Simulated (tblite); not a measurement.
Run report: C₃H₇FGeO₂, geometry relaxation (part 3 of 4)

C₃H₇FGeO₂, SMILES FC[C@@H]1C[O][GeH2][O]1; GFN2-xTB geometry optimisation, gas phase (tblite 0.8.0). It belongs to a series of runs on one base structure; here: H on C replaced by CH2F.

Geometry of the input (Å):
```
F  -2.2501  0.4077  1.3120
C  -1.8723  -0.2724  0.1580
C  -0.3351  -0.2918  0.2174
C  0.2385  1.0836  0.2081
O  1.6174  0.9839  0.2293
Ge 1.8947  -0.5251  -0.6931
O  0.1658  -0.9985  -0.8833
H  -2.1934  -1.3144  0.1708
H  -2.2391  0.2968  -0.7021
H  -0.0708  -0.8000  1.1688
H  -0.1552  1.7426  -0.5634
H  -0.0416  1.5402  1.1934
H  2.6722  -1.5409  0.2138
H  2.5684  -0.3122  -2.0520
```

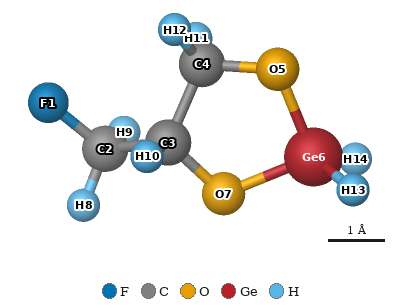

Figure 1. The geometry at step 71 of the log (ball-and-stick view, seen at a tilt; atoms are numbered from 1 in the order of the input).

### Trajectory as extended XYZ, continued
```
14
Properties=species:S:1:pos:R:3:forces:R:3 step=55 energy=-675.35584
F    -2.5639    0.4233    0.9903    0.0000  -0.0020  -0.0490
C    -1.8490   -0.2627    0.0425    0.0320  -0.0020   0.0080
C    -0.3781   -0.3064    0.4432    0.0210   0.0540   0.0120
C     0.2764    1.0913    0.4004    0.0370   0.0050  -0.0050
O     1.6507    0.9454    0.1080    0.0050  -0.0410  -0.0240
Ge    1.9539   -0.5667   -0.7660   -0.0340   0.0650   0.0130
O     0.3061   -1.1568   -0.4527   -0.0190   0.0250   0.0500
H    -2.2589   -1.2755   -0.0128   -0.0030   0.0140   0.0010
H    -1.9820    0.2540   -0.9144   -0.0130  -0.0200   0.0320
H    -0.3048   -0.7081    1.4627    0.0040  -0.0110  -0.0390
H    -0.2009    1.7046   -0.3725   -0.0130  -0.0390   0.0180
H     0.1870    1.6002    1.3622   -0.0260  -0.0260  -0.0010
H     3.0456   -1.3178   -0.0600   -0.0020  -0.0220   0.0090
H     2.1172   -0.4253   -2.2533    0.0110   0.0000  -0.0240
14
Properties=species:S:1:pos:R:3:forces:R:3 step=57 energy=-675.35694
F    -2.5627    0.4511    0.9673    0.0140  -0.0130  -0.0490
C    -1.8478   -0.2633    0.0403    0.0220  -0.0120   0.0070
C    -0.3775   -0.3065    0.4452   -0.0070   0.0310   0.0100
C     0.2793    1.0888    0.4063    0.0030   0.0210   0.0040
O     1.6534    0.9416    0.1159    0.0160   0.0090   0.0200
Ge    1.9533   -0.5607   -0.7664   -0.0190  -0.0060  -0.0230
O     0.3079   -1.1571   -0.4482   -0.0090   0.0120   0.0220
H    -2.2605   -1.2763    0.0120   -0.0140   0.0190  -0.0010
H    -1.9804    0.2259   -0.9311    0.0140  -0.0090   0.0390
H    -0.3085   -0.7120    1.4630    0.0080  -0.0010  -0.0140
H    -0.1943    1.7022   -0.3673   -0.0360  -0.0180  -0.0010
H     0.1835    1.5960    1.3684    0.0000  -0.0210  -0.0030
H     3.0474   -1.3211   -0.0729   -0.0060  -0.0110   0.0030
H     2.1064   -0.4090   -2.2546    0.0160  -0.0020  -0.0160
14
Properties=species:S:1:pos:R:3:forces:R:3 step=58 energy=-675.35723
F    -2.5620    0.4589    0.9611    0.0130  -0.0070  -0.0330
C    -1.8474   -0.2637    0.0405    0.0070  -0.0070   0.0050
C    -0.3774   -0.3061    0.4457   -0.0090   0.0040   0.0060
C     0.2800    1.0882    0.4075   -0.0090   0.0160   0.0060
O     1.6544    0.9402    0.1190    0.0080   0.0250   0.0260
Ge    1.9531   -0.5591   -0.7671   -0.0050  -0.0280  -0.0240
O     0.3076   -1.1564   -0.4479    0.0040   0.0040   0.0040
H    -2.2634   -1.2755    0.0195   -0.0050   0.0140   0.0000
H    -1.9798    0.2184   -0.9339    0.0200  -0.0040   0.0240
H    -0.3082   -0.7139    1.4621    0.0080   0.0040   0.0030
H    -0.1937    1.7003   -0.3668   -0.0320  -0.0060  -0.0070
H     0.1815    1.5946    1.3693    0.0080  -0.0100   0.0030
H     3.0483   -1.3221   -0.0755   -0.0190  -0.0010  -0.0060
H     2.1063   -0.4041   -2.2557    0.0130  -0.0020  -0.0060
14
Properties=species:S:1:pos:R:3:forces:R:3 step=60 energy=-675.35754
F    -2.5610    0.4725    0.9478    0.0030   0.0050  -0.0050
C    -1.8464   -0.2648    0.0399   -0.0030   0.0020  -0.0020
C    -0.3777   -0.3065    0.4481    0.0040  -0.0210   0.0010
C     0.2805    1.0874    0.4103   -0.0120  -0.0040   0.0020
O     1.6558    0.9385    0.1253   -0.0130   0.0110   0.0040
Ge    1.9521   -0.5584   -0.7690    0.0040  -0.0120  -0.0040
O     0.3081   -1.1574   -0.4445    0.0120   0.0000  -0.0090
H    -2.2687   -1.2739    0.0298    0.0060   0.0010   0.0010
H    -1.9747    0.2060   -0.9400    0.0240   0.0030  -0.0010
H    -0.3093   -0.7158    1.4636    0.0080   0.0080   0.0160
H    -0.1943    1.6976   -0.3649   -0.0150   0.0010  -0.0020
H     0.1805    1.5923    1.3723    0.0050   0.0080   0.0100
H     3.0524   -1.3209   -0.0830   -0.0310   0.0020  -0.0120
H     2.1020   -0.3970   -2.2580    0.0080  -0.0040   0.0010
14
Properties=species:S:1:pos:R:3:forces:R:3 step=61 energy=-675.35766
F    -2.5611    0.4790    0.9395   -0.0010   0.0090   0.0050
C    -1.8455   -0.2652    0.0386    0.0010   0.0030  -0.0030
C    -0.3778   -0.3072    0.4503    0.0090  -0.0180   0.0010
C     0.2807    1.0870    0.4125   -0.0090  -0.0110   0.0010
O     1.6561    0.9381    0.1278   -0.0180  -0.0020  -0.0100
Ge    1.9511   -0.5585   -0.7700    0.0010   0.0090   0.0040
O     0.3092   -1.1592   -0.4405    0.0080   0.0000  -0.0070
H    -2.2698   -1.2732    0.0332    0.0040  -0.0050   0.0010
H    -1.9703    0.2000   -0.9442    0.0250   0.0050  -0.0100
H    -0.3112   -0.7156    1.4663    0.0070   0.0070   0.0140
H    -0.1949    1.6970   -0.3628   -0.0080   0.0000   0.0060
H     0.1815    1.5912    1.3749    0.0010   0.0100   0.0070
H     3.0547   -1.3192   -0.0886   -0.0270  -0.0030  -0.0080
H     2.0965   -0.3946   -2.2592    0.0070  -0.0040  -0.0010
14
Properties=species:S:1:pos:R:3:forces:R:3 step=63 energy=-675.35788
F    -2.5626    0.4888    0.9237   -0.0020   0.0100   0.0150
C    -1.8430   -0.2655    0.0350    0.0120  -0.0030   0.0000
C    -0.3775   -0.3086    0.4554    0.0040   0.0000   0.0050
C     0.2808    1.0861    0.4172   -0.0030  -0.0100   0.0020
O     1.6554    0.9377    0.1297   -0.0110  -0.0110  -0.0250
Ge    1.9486   -0.5582   -0.7718   -0.0060   0.0360   0.0050
O     0.3123   -1.1636   -0.4303   -0.0050   0.0000   0.0010
H    -2.2688   -1.2726    0.0360   -0.0080  -0.0110   0.0000
H    -1.9597    0.1910   -0.9525    0.0250   0.0050  -0.0170
H    -0.3157   -0.7134    1.4733    0.0050   0.0000   0.0040
H    -0.1972    1.6964   -0.3570   -0.0010  -0.0030   0.0190
H     0.1851    1.5896    1.3808   -0.0070   0.0050  -0.0090
H     3.0578   -1.3154   -0.1002   -0.0080  -0.0150   0.0060
H     2.0839   -0.3928   -2.2616    0.0060  -0.0020  -0.0060
14
Properties=species:S:1:pos:R:3:forces:R:3 step=64 energy=-675.35801
F    -2.5633    0.4956    0.9144    0.0080  -0.0020   0.0040
C    -1.8412   -0.2658    0.0330    0.0040  -0.0040   0.0030
C    -0.3773   -0.3098    0.4587   -0.0030   0.0110   0.0080
C     0.2805    1.0851    0.4202    0.0010  -0.0020   0.0040
O     1.6545    0.9373    0.1304   -0.0010  -0.0040  -0.0270
Ge    1.9470   -0.5571   -0.7729   -0.0050   0.0340  -0.0010
O     0.3140   -1.1662   -0.4243   -0.0110  -0.0020   0.0060
H    -2.2687   -1.2724    0.0382   -0.0110  -0.0010  -0.0020
H    -1.9521    0.1857   -0.9579    0.0220  -0.0020  -0.0060
H    -0.3181   -0.7122    1.4777    0.0030  -0.0070  -0.0020
H    -0.1989    1.6955   -0.3532   -0.0010  -0.0020   0.0210
H     0.1867    1.5889    1.3842   -0.0090  -0.0010  -0.0160
H     3.0591   -1.3136   -0.1071    0.0000  -0.0190   0.0120
H     2.0770   -0.3916   -2.2634    0.0050   0.0000  -0.0050
14
Properties=species:S:1:pos:R:3:forces:R:3 step=66 energy=-675.35827
F    -2.5649    0.4956    0.9093    0.0080   0.0010   0.0050
C    -1.8388   -0.2663    0.0317   -0.0010  -0.0040   0.0040
C    -0.3766   -0.3101    0.4623   -0.0080   0.0110   0.0070
C     0.2797    1.0849    0.4223    0.0030   0.0110   0.0020
O     1.6524    0.9389    0.1267    0.0120   0.0200  -0.0180
Ge    1.9452   -0.5544   -0.7747    0.0010  -0.0020  -0.0110
O     0.3153   -1.1672   -0.4192   -0.0100  -0.0060   0.0060
H    -2.2665   -1.2729    0.0356   -0.0100   0.0030  -0.0070
H    -1.9429    0.1856   -0.9600    0.0100  -0.0100  -0.0010
H    -0.3185   -0.7096    1.4823    0.0000  -0.0190  -0.0040
H    -0.2034    1.6952   -0.3481   -0.0040   0.0060   0.0070
H     0.1890    1.5892    1.3861   -0.0070  -0.0040  -0.0050
H     3.0547   -1.3154   -0.1099    0.0070  -0.0110   0.0120
H     2.0747   -0.3940   -2.2663    0.0000   0.0050   0.0030
14
Properties=species:S:1:pos:R:3:forces:R:3 step=68 energy=-675.35840
F    -2.5638    0.4938    0.9136    0.0060   0.0030  -0.0010
C    -1.8392   -0.2668    0.0336   -0.0050   0.0040   0.0010
C    -0.3764   -0.3096    0.4611    0.0040  -0.0040   0.0000
C     0.2793    1.0855    0.4209    0.0010   0.0060  -0.0020
O     1.6525    0.9410    0.1249   -0.0010   0.0140  -0.0140
Ge    1.9461   -0.5532   -0.7752    0.0010  -0.0180   0.0020
O     0.3140   -1.1647   -0.4236    0.0010  -0.0040   0.0010
H    -2.2680   -1.2732    0.0364    0.0000   0.0060  -0.0050
H    -1.9436    0.1863   -0.9577    0.0010  -0.0090   0.0030
H    -0.3153   -0.7112    1.4801    0.0000  -0.0150  -0.0010
H    -0.2045    1.6956   -0.3488   -0.0050   0.0080  -0.0050
H     0.1870    1.5897    1.3840    0.0010   0.0020   0.0130
H     3.0498   -1.3203   -0.1050    0.0000   0.0010   0.0020
H     2.0815   -0.3933   -2.2665   -0.0010   0.0050   0.0060
14
Properties=species:S:1:pos:R:3:forces:R:3 step=69 energy=-675.35845
F    -2.5629    0.4954    0.9129    0.0030   0.0030  -0.0030
C    -1.8391   -0.2671    0.0339   -0.0020   0.0050   0.0000
C    -0.3762   -0.3097    0.4613    0.0070  -0.0070  -0.0020
C     0.2793    1.0857    0.4210   -0.0010   0.0010  -0.0020
O     1.6526    0.9421    0.1243   -0.0100   0.0040  -0.0130
Ge    1.9462   -0.5530   -0.7755   -0.0020  -0.0130   0.0090
O     0.3140   -1.1645   -0.4241    0.0040  -0.0010  -0.0010
H    -2.2690   -1.2729    0.0377    0.0020   0.0060  -0.0020
H    -1.9425    0.1844   -0.9582   -0.0030  -0.0050   0.0030
H    -0.3147   -0.7123    1.4799    0.0000  -0.0090  -0.0020
H    -0.2052    1.6959   -0.3484   -0.0050   0.0060  -0.0040
H     0.1863    1.5895    1.3842    0.0050   0.0030   0.0130
H     3.0484   -1.3218   -0.1046    0.0000   0.0030   0.0010
H     2.0821   -0.3921   -2.2665    0.0000   0.0040   0.0040
14
Properties=species:S:1:pos:R:3:forces:R:3 step=71 energy=-675.35852
F    -2.5620    0.5004    0.9065    0.0000   0.0020  -0.0050
C    -1.8377   -0.2672    0.0325    0.0050   0.0020  -0.0010
C    -0.3758   -0.3106    0.4637    0.0020  -0.0040  -0.0030
C     0.2793    1.0858    0.4229   -0.0050  -0.0050   0.0000
O     1.6519    0.9437    0.1223   -0.0120  -0.0060  -0.0090
Ge    1.9451   -0.5531   -0.7760   -0.0020   0.0010   0.0080
O     0.3155   -1.1669   -0.4192    0.0030   0.0020  -0.0010
H    -2.2697   -1.2721    0.0382    0.0010   0.0030   0.0040
H    -1.9366    0.1796   -0.9620   -0.0060   0.0030   0.0010
H    -0.3165   -0.7134    1.4825    0.0000   0.0000  -0.0030
H    -0.2071    1.6964   -0.3453   -0.0040   0.0000   0.0050
H     0.1874    1.5888    1.3872    0.0110  -0.0030  -0.0010
H     3.0494   -1.3211   -0.1086    0.0050   0.0020   0.0030
H     2.0761   -0.3908   -2.2670    0.0020   0.0010   0.0010
14
Properties=species:S:1:pos:R:3:forces:R:3 step=72 energy=-675.35854
F    -2.5621    0.5018    0.9039    0.0000   0.0020  -0.0050
C    -1.8370   -0.2671    0.0318    0.0040   0.0000  -0.0010
C    -0.3757   -0.3109    0.4648   -0.0020  -0.0010  -0.0020
C     0.2792    1.0857    0.4238   -0.0040  -0.0040   0.0000
O     1.6514    0.9439    0.1213   -0.0060  -0.0040  -0.0060
Ge    1.9445   -0.5533   -0.7760    0.0020   0.0030   0.0030
O     0.3162   -1.1681   -0.4167    0.0010   0.0010  -0.0010
H    -2.2696   -1.2717    0.0377    0.0000   0.0010   0.0060
H    -1.9344    0.1785   -0.9634   -0.0060   0.0040   0.0010
H    -0.3176   -0.7134    1.4837    0.0000   0.0020  -0.0020
H    -0.2078    1.6965   -0.3440   -0.0060  -0.0010   0.0080
H     0.1884    1.5885    1.3884    0.0100  -0.0060  -0.0050
H     3.0507   -1.3201   -0.1104    0.0050   0.0010   0.0040
H     2.0733   -0.3908   -2.2672    0.0030   0.0000   0.0020
14
Properties=species:S:1:pos:R:3:forces:R:3 step=74 energy=-675.35858
F    -2.5620    0.5042    0.9008    0.0020   0.0020  -0.0020
C    -1.8362   -0.2669    0.0311   -0.0060  -0.0030  -0.0020
C    -0.3756   -0.3115    0.4658   -0.0060   0.0020  -0.0020
C     0.2787    1.0852    0.4247    0.0010  -0.0010  -0.0010
O     1.6501    0.9440    0.1193    0.0070   0.0040  -0.0010
Ge    1.9439   -0.5536   -0.7758    0.0080   0.0010  -0.0080
O     0.3167   -1.1691   -0.4146   -0.0010  -0.0030  -0.0020
H    -2.2698   -1.2710    0.0381   -0.0020  -0.0010   0.0050
H    -1.9324    0.1772   -0.9648   -0.0030   0.0030  -0.0010
H    -0.3186   -0.7141    1.4847   -0.0010   0.0040   0.0010
H    -0.2095    1.6964   -0.3420   -0.0090   0.0000   0.0090
H     0.1903    1.5879    1.3896    0.0060  -0.0080  -0.0050
H     3.0524   -1.3189   -0.1118    0.0010   0.0030   0.0040
H     2.0713   -0.3904   -2.2673    0.0030  -0.0020   0.0040
14
Properties=species:S:1:pos:R:3:forces:R:3 step=75 energy=-675.35861
F    -2.5616    0.5058    0.8998    0.0030   0.0020   0.0010
C    -1.8362   -0.2669    0.0312   -0.0110  -0.0030  -0.0020
C    -0.3756   -0.3119    0.4657   -0.0050   0.0030  -0.0030
C     0.2782    1.0849    0.4247    0.0050   0.0010  -0.0020
O     1.6494    0.9442    0.1181    0.0120   0.0060   0.0010
Ge    1.9442   -0.5536   -0.7757    0.0080   0.0000  -0.0100
O     0.3166   -1.1690   -0.4152   -0.0010  -0.0060  -0.0030
H    -2.2706   -1.2705    0.0397   -0.0020  -0.0020   0.0040
H    -1.9324    0.1764   -0.9651   -0.0010   0.0010  -0.0020
H    -0.3183   -0.7150    1.4844   -0.0020   0.0050   0.0010
H    -0.2107    1.6964   -0.3412   -0.0090   0.0000   0.0080
H     0.1912    1.5874    1.3896    0.0020  -0.0070   0.0000
H     3.0525   -1.3192   -0.1112   -0.0020   0.0050   0.0030
H     2.0726   -0.3894   -2.2670    0.0030  -0.0040   0.0030
14
Properties=species:S:1:pos:R:3:forces:R:3 step=77 energy=-675.35865
F    -2.5605    0.5089    0.8987    0.0030   0.0030   0.0050
C    -1.8368   -0.2670    0.0317   -0.0060  -0.0010  -0.0020
C    -0.3757   -0.3125    0.4649    0.0020   0.0010  -0.0050
C     0.2778    1.0844    0.4242    0.0070   0.0020   0.0000
O     1.6488    0.9452    0.1162    0.0070   0.0020   0.0000
Ge    1.9452   -0.5534   -0.7759   -0.0010  -0.0010  -0.0030
O     0.3163   -1.1684   -0.4179    0.0010  -0.0030   0.0000
H    -2.2724   -1.2700    0.0438   -0.0030  -0.0040  -0.0010
H    -1.9333    0.1743   -0.9654    0.0000  -0.0030  -0.0040
H    -0.3170   -0.7166    1.4832   -0.0030   0.0060  -0.0030
H    -0.2131    1.6966   -0.3397   -0.0040   0.0010   0.0020
H     0.1923    1.5859    1.3895   -0.0020  -0.0040   0.0110
H     3.0516   -1.3205   -0.1091   -0.0040   0.0080   0.0010
H     2.0763   -0.3873   -2.2664    0.0030  -0.0070  -0.0010
14
Properties=species:S:1:pos:R:3:forces:R:3 step=78 energy=-675.35867
F    -2.5602    0.5100    0.8980    0.0020   0.0030   0.0060
C    -1.8370   -0.2671    0.0316    0.0010   0.0010  -0.0010
C    -0.3757   -0.3126    0.4646    0.0040   0.0000  -0.0040
C     0.2779    1.0843    0.4242    0.0040   0.0020   0.0010
O     1.6489    0.9457    0.1154    0.0010   0.0000  -0.0010
Ge    1.9455   -0.5533   -0.7761   -0.0050   0.0000   0.0010
O     0.3164   -1.1686   -0.4180    0.0020   0.0000   0.0010
H    -2.2729   -1.2699    0.0447   -0.0030  -0.0040  -0.0010
H    -1.9333    0.1735   -0.9658   -0.0010  -0.0040  -0.0040
H    -0.3170   -0.7166    1.4831   -0.0030   0.0050  -0.0040
H    -0.2142    1.6968   -0.3387    0.0000   0.0010   0.0000
H     0.1929    1.5851    1.3899   -0.0020  -0.0030   0.0110
H     3.0513   -1.3206   -0.1087   -0.0030   0.0070   0.0010
H     2.0766   -0.3871   -2.2663    0.0040  -0.0070  -0.0040
14
Properties=species:S:1:pos:R:3:forces:R:3 step=80 energy=-675.35871
F    -2.5599    0.5109    0.8959    0.0010   0.0010   0.0030
C    -1.8368   -0.2672    0.0303    0.0120   0.0010   0.0010
C    -0.3756   -0.3127    0.4650    0.0030   0.0000   0.0010
C     0.2784    1.0844    0.4250   -0.0050   0.0000   0.0040
O     1.6488    0.9469    0.1124   -0.0100  -0.0010  -0.0020
Ge    1.9452   -0.5535   -0.7766   -0.0070   0.0010   0.0030
O     0.3175   -1.1702   -0.4154    0.0000   0.0050   0.0010
H    -2.2728   -1.2701    0.0438   -0.0030   0.0010  -0.0010
H    -1.9318    0.1730   -0.9674   -0.0030  -0.0050  -0.0030
H    -0.3186   -0.7153    1.4839   -0.0030   0.0000  -0.0020
H    -0.2169    1.6977   -0.3354    0.0090   0.0040   0.0000
H     0.1955    1.5833    1.3921    0.0000  -0.0040   0.0030
H     3.0518   -1.3188   -0.1090    0.0010   0.0050   0.0010
H     2.0744   -0.3889   -2.2667    0.0050  -0.0080  -0.0100
14
Properties=species:S:1:pos:R:3:forces:R:3 step=81 energy=-675.35873
F    -2.5601    0.5105    0.8950    0.0020  -0.0010   0.0000
C    -1.8363   -0.2671    0.0295    0.0100   0.0000   0.0020
C    -0.3755   -0.3127    0.4654    0.0000   0.0000   0.0040
C     0.2787    1.0845    0.4256   -0.0070   0.0000   0.0040
O     1.6484    0.9477    0.1101   -0.0110   0.0000   0.0000
Ge    1.9447   -0.5537   -0.7769   -0.0030   0.0020   0.0000
O     0.3182   -1.1712   -0.4132   -0.0010   0.0050  -0.0010
H    -2.2723   -1.2701    0.0420   -0.0010   0.0050   0.0000
H    -1.9307    0.1735   -0.9683   -0.0030  -0.0050  -0.0020
H    -0.3200   -0.7142    1.4847   -0.0030  -0.0030   0.0020
H    -0.2184    1.6983   -0.3332    0.0110   0.0070   0.0020
H     0.1975    1.5822    1.3936   -0.0010  -0.0050  -0.0020
H     3.0525   -1.3171   -0.1092    0.0020   0.0030   0.0020
H     2.0729   -0.3910   -2.2673    0.0050  -0.0080  -0.0100
14
Properties=species:S:1:pos:R:3:forces:R:3 step=83 energy=-675.35878
F    -2.5605    0.5094    0.8944    0.0050  -0.0040  -0.0070
C    -1.8355   -0.2668    0.0282   -0.0050  -0.0010   0.0000
C    -0.3754   -0.3125    0.4661   -0.0060   0.0000   0.0050
C     0.2786    1.0848    0.4266   -0.0050  -0.0010   0.0000
O     1.6468    0.9494    0.1048   -0.0020   0.0010   0.0020
Ge    1.9438   -0.5542   -0.7776    0.0060   0.0020  -0.0060
O     0.3190   -1.1725   -0.4101   -0.0020   0.0030  -0.0030
H    -2.2715   -1.2700    0.0389    0.0020   0.0070   0.0030
H    -1.9297    0.1745   -0.9693    0.0000  -0.0030   0.0030
H    -0.3224   -0.7129    1.4858    0.0000  -0.0080   0.0070
H    -0.2213    1.7001   -0.3290    0.0070   0.0110   0.0030
H     0.2016    1.5799    1.3963   -0.0030  -0.0030  -0.0050
H     3.0534   -1.3141   -0.1083    0.0010   0.0030   0.0010
H     2.0724   -0.3955   -2.2689    0.0020  -0.0080  -0.0030
14
Properties=species:S:1:pos:R:3:forces:R:3 step=84 energy=-675.35881
F    -2.5602    0.5100    0.8940    0.0050  -0.0040  -0.0080
C    -1.8353   -0.2667    0.0280   -0.0120  -0.0010  -0.0010
C    -0.3754   -0.3126    0.4662   -0.0070  -0.0010   0.0020
C     0.2783    1.0848    0.4269   -0.0010   0.0000  -0.0010
O     1.6459    0.9502    0.1026    0.0040   0.0000   0.0020
Ge    1.9437   -0.5542   -0.7781    0.0080   0.0030  -0.0070
O     0.3191   -1.1725   -0.4099   -0.0010   0.0010  -0.0040
H    -2.2718   -1.2697    0.0390    0.0020   0.0050   0.0030
H    -1.9297    0.1739   -0.9699    0.0020  -0.0010   0.0060
H    -0.3230   -0.7130    1.4860    0.0020  -0.0080   0.0060
H    -0.2224    1.7011   -0.3271    0.0030   0.0110   0.0040
H     0.2030    1.5784    1.3974   -0.0040   0.0000  -0.0020
H     3.0534   -1.3129   -0.1074   -0.0010   0.0030   0.0000
H     2.0738   -0.3973   -2.2698    0.0000  -0.0080   0.0010
14
Properties=species:S:1:pos:R:3:forces:R:3 step=86 energy=-675.35885
F    -2.5581    0.5148    0.8911    0.0000   0.0000  -0.0070
C    -1.8355   -0.2669    0.0279   -0.0090  -0.0010   0.0000
C    -0.3757   -0.3134    0.4660   -0.0020  -0.0020  -0.0040
C     0.2776    1.0843    0.4278    0.0040   0.0000  -0.0010
O     1.6447    0.9511    0.1008    0.0060  -0.0020   0.0010
Ge    1.9440   -0.5535   -0.7794    0.0020   0.0030  -0.0010
O     0.3191   -1.1722   -0.4111    0.0010  -0.0010  -0.0020
H    -2.2745   -1.2686    0.0434    0.0020  -0.0020   0.0030
H    -1.9295    0.1694   -0.9719    0.0030   0.0020   0.0060
H    -0.3235   -0.7148    1.4858    0.0040  -0.0040  -0.0040
H    -0.2237    1.7030   -0.3239   -0.0020   0.0050   0.0030
H     0.2039    1.5754    1.3995   -0.0040   0.0060   0.0030
H     3.0534   -1.3108   -0.1067    0.0000   0.0020  -0.0010
H     2.0768   -0.3983   -2.2713   -0.0040  -0.0070   0.0040
```

The GFN2-xTB geometry optimisation behind this (14 atoms in its input) took 0.71 s of wall time on one thread of Intel Xeon Platinum 8375C, with a peak memory of 0.18 GiB. The host was shared, so the time is rough.
